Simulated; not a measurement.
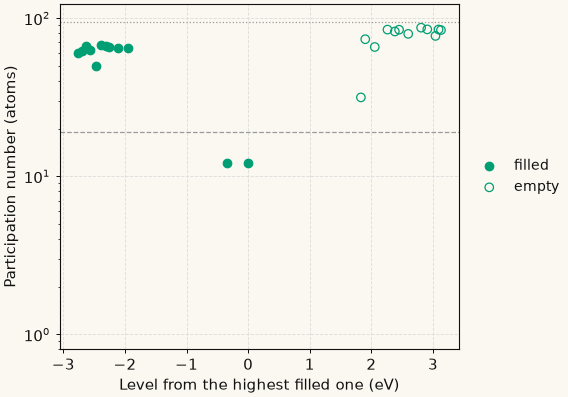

Levels near the gap of a 95-atom cell against the number of atoms over which each spreads (dotted: all atoms; dashed: a fifth of them). Host SiC with N on a site of C and a vacancy of C.

The material is Si$_{48}$C$_{46}$N (defect cell), 95 atoms in the cell, cell charge −1 e; a = 9.23 Å, b = 10.66 Å, c = 10.08 Å, α = 90.00°, β = 90.00°, γ = 90.00°.

Level of theory: DFT, HSE06, PAW, plane waves, one k point, (0.25, 0.25, 0.25), 420 eV cutoff.

Q: Which of these levels are localised (under the dashed line)?

A: 2 of the 24 levels shown spread over less than a fifth of the cell: −0.35 eV (filled, over about 12 atoms, mostly Si) and 0.00 eV (filled, over about 12 atoms, mostly Si).

Q: How far apart are the highest filled and the lowest empty level?

A: The lowest empty level lies 1.83 eV above the highest filled one.

One k point in a finite cell, so levels carry errors of tenths of an eV.

Cost: the HSE06 single point behind this (95 atoms in its input) took 55 s on one NVIDIA H100 GPU, with 2 threads of AMD EPYC 7R13. The host was shared, and the program was a development build.
